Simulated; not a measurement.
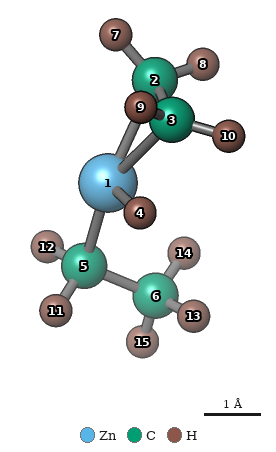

This is the input geometry for a constrained relaxation of C$_{4}$H$_{10}$Zn. A ball-and-stick model, seen from a free direction.

The reaction that was planned forms Zn1–H4 and breaks Zn1–C2, C3–H4 (atoms numbered from 1 in input order).

Theory: RKS PBE0-D4/def2-SVP.

The input:
```yaml
crystal:
  periodic: [false, false, false]
  atoms:
    - {symbol: Zn, position_ang: [-0.620200, 0.322000, 0.005100]}
    - {symbol: C, position_ang: [0.185600, 2.179200, 0.584200]}
    - {symbol: C, position_ang: [0.078400, 1.590100, 1.887200]}
    - {symbol: H, position_ang: [-0.592000, -0.049900, 1.824600]}
    - {symbol: C, position_ang: [-0.780300, -1.286000, -1.222200]}
    - {symbol: C, position_ang: [0.579500, -1.953900, -1.387800]}
    - {symbol: H, position_ang: [-0.456400, 3.036300, 0.422500]}
    - {symbol: H, position_ang: [1.201500, 2.348100, 0.246800]}
    - {symbol: H, position_ang: [-0.691700, 1.943700, 2.554500]}
    - {symbol: H, position_ang: [0.976600, 1.266400, 2.388900]}
    - {symbol: H, position_ang: [-1.481600, -1.999000, -0.794700]}
    - {symbol: H, position_ang: [-1.162100, -0.999200, -2.199400]}
    - {symbol: H, position_ang: [0.987400, -2.268700, -0.428400]}
    - {symbol: H, position_ang: [1.296900, -1.287500, -1.865300]}
    - {symbol: H, position_ang: [0.478500, -2.841500, -2.016000]}
basis:
  gaussian: {orbitals: def2-SVP}
hamiltonian: {xc: pbe0, dispersion: d4}
relax: {f_tol: 0.04, max_steps: 150, escape_saddle: false, constraints: [{distance: [0, 3]}, {distance: [0, 1]}, {distance: [2, 3]}]}
```

Run as
```bash
dft run in.yaml --threads 4 --pin off --events-out ev --progress --plain --max-ram 46080MiB --backend cpu
```

> What does the optimiser find from here?

Over 6 accepted moves (7 points after the start) the energy falls by 17.1 kJ/mol. Largest force component left free by the constraints: 0.65 eV/Å at the start, 0.038 eV/Å at the end. The line search rejected the trial step at point 4 of the run, counted from 0. The atom that moves furthest after the best rigid fit is H12 (0.38 Å). By element the largest moves are H 0.38 Å, Zn 0.35 Å, C 0.16 Å. Among the contacts that change: Zn1–C3 2.375 → 2.266 Å, Zn1–C5 2.029 → 1.963 Å, C5–H11 1.088 → 1.103 Å, C6–H15 1.092 → 1.105 Å. Bond angles that change, for instance: C3–Zn1–C5 157.8° → 175.4°, H4–Zn1–C5 115.8° → 125.8°, C2–Zn1–C5 153.6° → 146.7°.

Final geometry:

```xyz
15

Zn   -0.3467    0.2001    0.1933
C     0.1300    2.2140    0.5816
C     0.0418    1.6542    1.8875
H    -0.3487   -0.0691    2.0310
C    -0.6703   -1.1763   -1.1690
C     0.5413   -2.0623   -1.4389
H    -0.6852    2.8540    0.2292
H     1.1210    2.4347    0.1730
H    -0.8267    1.8699    2.5172
H     0.9542    1.4596    2.4599
H    -1.5214   -1.7883   -0.8246
H    -0.9967   -0.6749   -2.0959
H     0.8840   -2.5873   -0.5319
H     1.4015   -1.4877   -1.8205
H     0.3219   -2.8407   -2.1920
```

The end point in the same view:

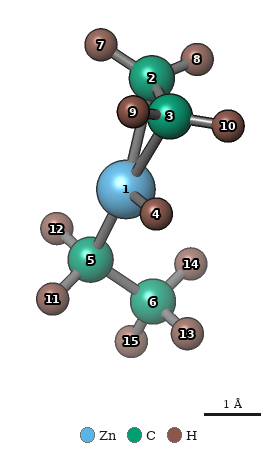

Cost: the PBE0-D4/def2-SVP run behind this (15 atoms in its input) took 19 s of wall time on 4 threads of AMD EPYC 7R13. The host was shared, and the program was a development build.
